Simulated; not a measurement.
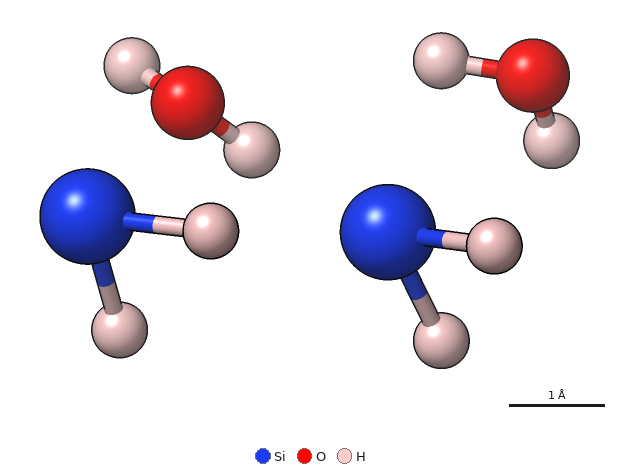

Two geometries of SiH4O, drawn at one scale. One is the start of a relaxation, the other its converged end. A ball-and-stick model, seen from a free direction.

Method: RKS r2SCANh/def2-SVP. Set-up: no spin polarisation; force threshold 0.03 eV/Å; at most 50 steps.

> Which of the two is the end point?

The left one is the relaxed one. The run was meant to prepare an end point of a later path (reaction) calculation, from a guessed geometry; whether the relaxed structure still is that end point isn't judged here. The atom that moves furthest after the best rigid fit is the O atom (0.57 Å). By element the largest moves are O 0.57 Å, H 0.52 Å, Si 0.22 Å. Among the contacts that change: O–Si 2.855 → 2.069 Å, H–O 0.983 → 0.966 Å, H–Si 1.532 → 1.539 Å. Among the angles between lasting bonds that change: H–O–H 103.3° → 106.9°. After 7 geometry steps the energy has fallen by 0.552 eV. Largest force component: 1.2 eV/Å at the start, 0.022 eV/Å at the end. Cost: 12 s on 1 thread of Arm Neoverse V2, on a shared host, peak memory 0.11 GiB.

Limits of the set-up: the start holds two separate molecules, 2.7 Å apart at their closest, whose relative position is a soft coordinate and is computed without a dispersion correction.
